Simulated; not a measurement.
# TiB4: properties of a relaxed candidate

The task, for TiB4: see whether it has a gap, which orbitals make up the states near it and how charge is shared, tighten the relaxation, test it by its phonons and get its elastic tensor.

Method: DFT PBE+D3(BJ), scalar-relativistic, plane waves, PAW.

2 further runs of the same task are left out: 2 that didn't finish.

**1. The starting structure**

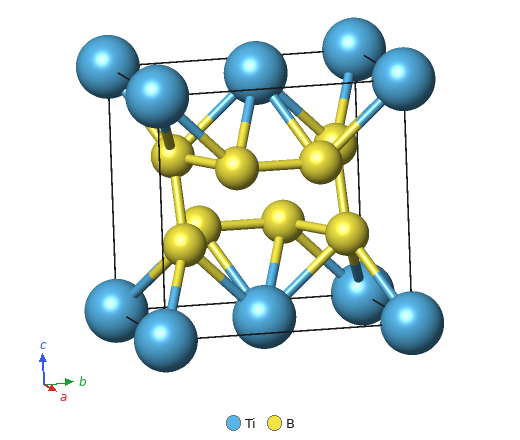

Start, viewed slightly off an axis; titanium blue, boron yellow. Atoms on the faces are drawn again on the opposite ones. The cell drawn here is the conventional one.

Coordinates:

```cif
data_structure
_symmetry_space_group_name_H-M 'P 1'
_symmetry_Int_Tables_number 1
_cell_length_a 3.0042
_cell_length_b 3.0042
_cell_length_c 4.8880
_cell_angle_alpha 93.163
_cell_angle_beta 93.163
_cell_angle_gamma 119.231
_cell_volume 38.27
loop_
_atom_site_label
_atom_site_type_symbol
_atom_site_fract_x
_atom_site_fract_y
_atom_site_fract_z
_atom_site_occupancy
Ti1 Ti 0.00000 0.00000 0.00000 1
B1 B 0.58061 0.24108 0.67157 1
B2 B 0.24108 0.58061 0.67157 1
B3 B 0.75892 0.41939 0.32843 1
B4 B 0.41939 0.75892 0.32843 1
```

It is the end of an earlier relaxation with the same method, from a generated guess; it is a trial structure. At a tolerance of 0.05 Å it has space group C2/m (No. 12); it has 7.65 Å³/atom, an uncorrected energy of -0.56 eV/atom over the elements.

**2. Electronic structure at the relaxed geometry**

input.yaml

```yaml
crystal:
  lattice:
    - [1.5195308055, -2.5915633371, 0.0003139499]
    - [1.5195308055, 2.5915633371, 0.0003139499]
    - [-0.5341906468, 0.0, 4.8587391161]
  atoms:
    - { symbol: Ti, position: [0.0, 0.0, 0.0] }
    - { symbol: B, position: [0.5806097509, 0.2410755988, 0.671565733] }
    - { symbol: B, position: [0.2410755988, 0.5806097509, 0.671565733] }
    - { symbol: B, position: [0.7589244012, 0.4193902491, 0.328434267] }
    - { symbol: B, position: [0.4193902491, 0.7589244012, 0.328434267] }
basis:
  ecutwfc: 420
kpoints:
  mp_grid: { grid: [14, 14, 8] }
  band_path:
    path:
      - [[0.0, 0.0, 0.0], [-0.5, 0.5, 0.0], [-0.5, 0.5, 0.5], [0.0, 0.0, 0.5], [0.0, 0.0, 0.0]]
      - [[-0.5, 0.0, 0.5], [0.0, 0.0, 0.0], [-0.5, 0.0, 0.0]]
    npoints: 14
hamiltonian:
  xc: pbe
  dispersion: d3bj
scf:
  occupations: { method: gaussian, width: 0.1 }
  n_extra_bands: 12
output:
  forces: true
  stress: true
  eigenvalues: true
  populations: true
  dos: { projected: true, de: 0.02, nscf_kmesh: { grid: [17, 17, 10] } }
  bader: true
  write_density: true
  write_potential: true
  elf: true
  volumetric_format: npy
```

Command:

```sh
dft run input.yaml --threads 1 --pin off --max-ram 2048MiB --backend cpu --events-out ev --progress --plain --runs-dir out
```

What it wrote:

```text
Warning: RAYON_NUM_THREADS=1 ignored (pool sized by the plan → 1); use --threads N
scf.n_extra_bands = 12 over 12 filled bands (N_el = 24.0): the run solves 24 bands
Engine: dft, x86_64-unknown-linux-gnu
Pseudopotentials: kind: paw
Pseudopotential: Ti, paw, valence charge 12, recommended cutoff 420 eV (normal), Ti.paw
Pseudopotential: B, paw, valence charge 3, recommended cutoff 420 eV (normal), B.paw
Functional definition: PBE
  parameter kappa = 0.804
  parameter beta = 0.06672455060314922
  exchange = pbe_x(kappa = kappa, mu = beta*pi^2/3)
  correlation = pbe_c(beta = beta)
Crystal: 5 atoms, lattice volume = 38.268 Å³
Basis set: ecut = 420 eV, 735 PW (Γ), exchange–correlation on 48×48×72 points (8 copies of the dense FFT grid, shifted against one another)
Bands: 24, of which v1, the nominal top of the filled ones, is band 12 counted from 1 (11 counted from 0)
Symmetry: 4 space group operations
Space group: C2/m (ITA 12), of the structure as read, at distance tolerance 3.4e-5 Å
k-points: 429 of 1568
Non-local potential: Ti, projectors of the file, l = 0: 3, l = 1: 2, l = 2: 3, l = 3: 1
Non-local potential: B, projectors of the file, l = 0: 2, l = 1: 2, l = 2: 1
PAW form: soft (Blöchl's): semilocal exchange-correlation on the pseudo side does not see the compensation charge
PAW one-centre angular grid: Ti, 590 points (default); XC on 64 Gauss nodes
PAW one-centre angular grid: B, 110 points (default); XC on 64 Gauss nodes
Initial density: superposition of atomic densities (neutral atoms: chi_scale 0, normalization atom), corrected by the library's trained network
Initial wavefunctions: pseudopotential atomic-orbital guess
Functional: x = pbe(κ = 0.804, μ = 0.2195149727645171), c = pbe(β = 0.06672455060314922)
SCF iter   1: F=—  HF=-3127.589269 eV  |F-HF|=—  |Δ(HF+E_count)|=         —  Δρ=8.65e-3  dr2=2.71e-2  ethr=1.77e-3  ⟨swp⟩=5.0  Hψ=48304  notcnv=0  defer=749
preconditioner: auto → none  [metal: Δε(μ)=0.016 eV  Ē_g=12.897 eV  σ=0.100 eV  W_gap=0.09  n_scr=8 (ndim 8)  ℏωp=24.0 eV  f_vac=0.000  D(μ)=0.54/eV (n_scr^D=2)  sad-step TF]
SCF iter   2: F=—  HF=-3127.584068 eV  |F-HF|=—  |Δ(HF+E_count)|=   5.20e-3  Δρ=5.27e-3  dr2=1.41e-2  ethr=1.13e-4  ⟨swp⟩=1.0  Hψ=13728  notcnv=0  defer=821
SCF iter   3: F=—  HF=-3127.580839 eV  |F-HF|=—  |Δ(HF+E_count)|=   3.23e-3  Δρ=8.04e-4  dr2=3.27e-4  ethr=5.89e-5  ⟨swp⟩=2.0  Hψ=10033  notcnv=0  defer=821
SCF iter   4: F=—  HF=-3127.580799 eV  |F-HF|=—  |Δ(HF+E_count)|=   4.00e-5  Δρ=2.61e-4  dr2=7.77e-5  ethr=1.36e-6  ⟨swp⟩=2.6  Hψ=12574  notcnv=0  defer=821
SCF iter   5: F=—  HF=-3127.580767 eV  |F-HF|=—  |Δ(HF+E_count)|=   3.18e-5  Δρ=5.64e-5  dr2=8.76e-7  ethr=3.24e-7  ⟨swp⟩=2.0  Hψ=10408  notcnv=0  defer=821
SCF iter   6: F=-3127.580767 eV  HF=-3127.580767 eV  |F-HF|=2.37e-9  |Δ(HF+E_count)|=   4.10e-8  Δρ=6.97e-6  dr2=1.10e-8  ethr=4.17e-10  ⟨swp⟩=11.7  Hψ=64190  notcnv=0
SCF 1 converged in 6 iterations: F = -3127.580767 eV  dr2 = 1.10e-8
NSCF: frozen V_eff on 86 k-points
NSCF: frozen V_eff on 774 k-points
SCF converged after 6 iterations
Free energy (F): -3127.580767 eV
Harris-Foulkes:  -3127.580767 eV  (|F-HF|=2.37e-9)
Internal energy: -3127.578133 eV  (E = F + TS)
E sigma→0 (E₀):  -3127.579450 eV
Entropy (-TS):   -0.002634 eV (-0.527 meV/atom)
Fermi energy:    14.006059 eV
--- Per-component energies (eV) ---
  E_band       = -73.079551
  E_kinetic    = 478.541585
  E_local      = -926.972383  (includes V_loc(G=0)·N_el)
  E_nonlocal   = 52.211455
  E_hartree    = 392.890500
  E_xc         = -230.789720
  E_vxc        = -280.975320  (∫ρ·V_xc dr)
  E_paw        = -1362.145916  (= ΣΔE_a)
  E_vpaw       = -181.669053  (= ΣTr[D̂ρ^β])
  E_aug_tail   = 0.000112  (compensation charges beyond the density's cutoff)
  E_ewald      = -1529.581151
  E_disp       = -1.732615  (pairwise vdW)
  E_smearing   = -0.002634  (= −TS)
  E_closure    = 0.000000  (closes the sum)
  Σ components = -3127.580767   (vs F -3127.580767, Δ=0.00e0)
--- Forces (eV/Å), atoms counted from 1 ---
  atom   1  Ti    -0.00000000     0.00000000     0.00000000
  atom   2  B     -0.00076961     0.00025830    -0.00198396
  atom   3  B     -0.00076961    -0.00025830    -0.00198396
  atom   4  B      0.00076961     0.00025830     0.00198396
  atom   5  B      0.00076961    -0.00025830     0.00198396
  max |Σ_I F_I| component: 0.00e0 eV/Å
--- Stress (GPa, compression-positive) ---
       -0.000395       0.000000      -0.014545
        0.000000       0.000827      -0.000000
       -0.014547      -0.000000      -0.009458
  P = ⅓ Tr σ = -0.0030 GPa (-0.030 kbar)
--- Band table (eV; the first three rows and the last of 429) ---
  k-point 0: bands = ["-42.8632", "-19.2542", "-18.9685", "-18.9381", "-1.4291", "4.7085", "6.0792", "11.3312", "11.4763", "12.3569", "13.8810", "14.7625", "14.8518", "14.9418", "15.6383", "15.8968", "18.2895", "20.0241", "20.7282", "21.4695", "22.6154", "22.9299", "23.8728", "23.9453"]
  k-point 1: bands = ["-42.8632", "-19.2548", "-18.9685", "-18.9381", "-1.3732", "4.1395", "6.7581", "11.3338", "11.5467", "12.3466", "13.7144", "14.3651", "14.7305", "15.0211", "15.6065", "16.2169", "18.4794", "20.0368", "20.7393", "21.2728", "22.6653", "22.8258", "23.6542", "23.9453"]
  k-point 2: bands = ["-42.8632", "-19.2562", "-18.9684", "-18.9381", "-1.2261", "3.3398", "7.8860", "11.3364", "11.7539", "12.3329", "13.1988", "13.7293", "14.6165", "14.8851", "15.5799", "16.7945", "18.9877", "19.9849", "20.7583", "20.9627", "22.5698", "22.6606", "23.2850", "23.9755"]
  k-point 428: bands = ["-42.8019", "-19.4021", "-19.1652", "-19.0415", "2.0799", "4.1835", "6.7013", "6.8342", "9.2199", "9.9451", "10.0612", "12.2869", "16.3551", "16.3927", "16.8551", "17.3117", "18.9604", "19.5490", "20.2409", "21.7793", "23.4166", "27.7675", "28.3380", "28.3804"]
--- Löwdin populations: 5 sites ---
  site symbol       q [e]
     0     Ti     11.1333
     1      B      3.2001
     2      B      3.2001
     3      B      3.2001
     4      B      3.2001
  spilling = 0.002762 (of n_electrons = 24.000000)
--- Bader charges: 5 sites ---
  site symbol  charge [e]  shift [e]
     0     Ti      1.4335     0.0014
     1      B     -0.3584     0.0004
     2      B     -0.3584     0.0004
     3      B     -0.3585     0.0004
     4      B     -0.3583     0.0004
  estimated error of the sums over rays = 7.1e-4 e
```

It took 90 s on 1 thread of Intel Xeon Platinum 8488C (Sapphire Rapids), shared host; peak memory 0.75 GiB.

By site:

```
atom  Löwdin electrons  Bader charge (e)  Bader volume (Å³)
 Ti1             11.13             +1.43                8.6
  B2              3.20             -0.36                7.4
  B3              3.20             -0.36                7.4
  B4              3.20             -0.36                7.4
  B5              3.20             -0.36                7.4
```

From bands.tsv, the levels nearest the Fermi level at the path's corners, in eV from the Fermi level:

```tsv
point	band 9	band 10	band 11	band 12	band 13	band 14	band 15	band 16
Γ	-2.53	-1.65	-0.12	0.76	0.85	0.94	1.63	1.89
Y	-4.73	-4.14	-3.90	-3.49	1.11	2.84	3.06	3.91
M	-4.79	-4.06	-3.94	-1.72	2.35	2.39	2.85	3.31
A	-2.07	-1.67	-1.50	-1.38	0.40	0.69	1.61	3.49
Γ	-2.53	-1.65	-0.12	0.76	0.85	0.94	1.63	1.89
L2	-5.05	-3.79	-2.22	-1.39	0.91	2.53	2.80	3.38
Γ	-2.53	-1.65	-0.12	0.76	0.85	0.94	1.63	1.89
V2	-4.46	-3.90	-3.15	-3.09	0.22	2.80	3.36	3.55
```

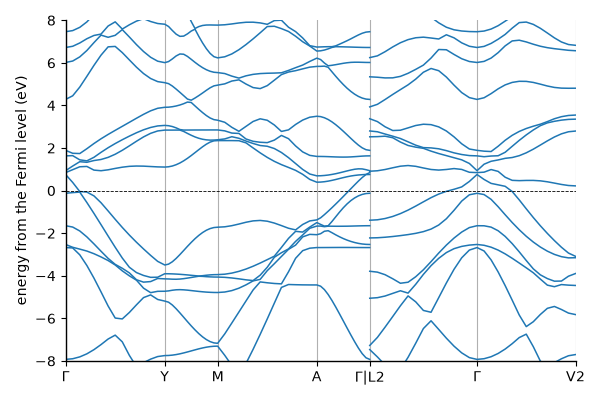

Bands along the path. Deeper bands lie below the window drawn.

Counts of states by energy window (eV from the Fermi level), total and by projection:

```csv
from,to,total,Ti 3d,B 2s,B 2p
-8,-7,1.20,0.13,0.30,0.72
-7,-6,1.19,0.12,0.19,0.82
-6,-5,1.68,0.23,0.19,1.19
-5,-4,1.97,0.31,0.13,1.48
-4,-3,1.83,0.37,0.07,1.36
-3,-2,1.68,0.45,0.03,1.17
-2,-1,1.35,0.67,0.03,0.64
-1,0,0.69,0.44,0.01,0.22
0,1,1.25,0.81,0.04,0.38
1,2,1.67,1.17,0.05,0.43
2,3,2.87,2.16,0.11,0.56
3,4,1.86,1.21,0.15,0.46
4,5,1.13,0.47,0.15,0.46
5,6,1.74,0.41,0.33,0.87
```

Below -8 eV lie 12 or so more states.

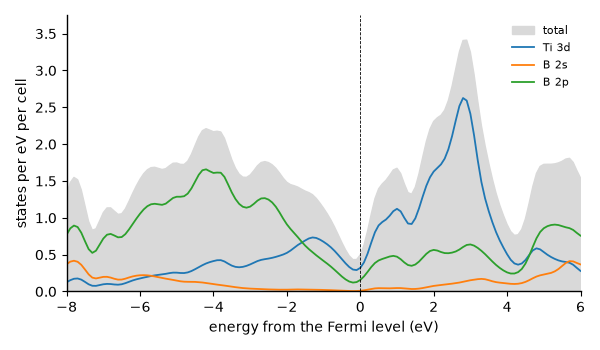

Total and projected density of states, smoothed over about 0.40 eV.

The maps below are laid out on this run's own conventional cell (a, b, c = 3.039, 5.183, 4.888 Å).

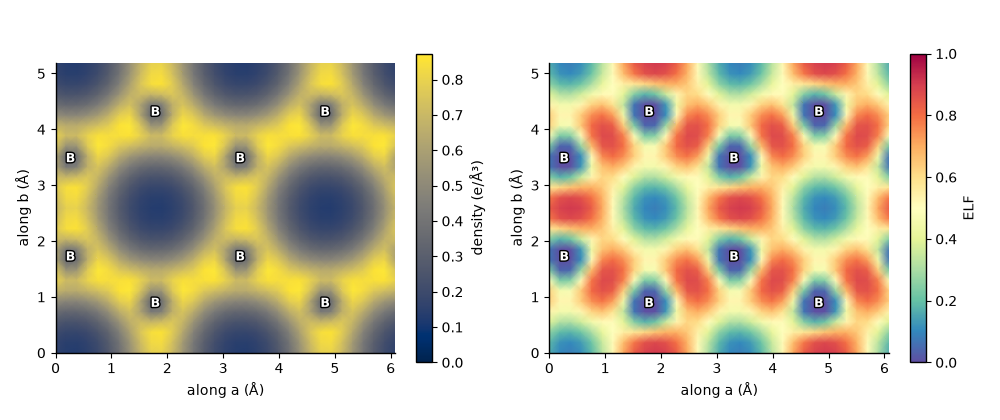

Density (left) and ELF (right) in a lattice plane of the grid's cell (edges 3.04 and 5.18 Å, at 0.328 of the third edge), which holds B. Only atoms in the plane are labelled. Both are smooth fields of the valence electrons: close to the nuclei they are not physical.

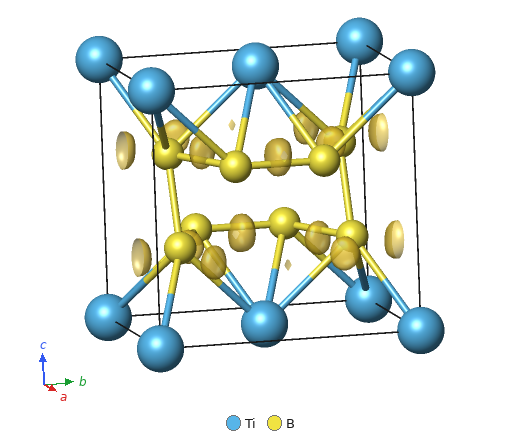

Surface of ELF = 0.85, drawn in one cell.

Maxima of ELF outside the ion cores: 0.91 on the B–B line, 0.9 Å from B.

[end of part 1 of 3]
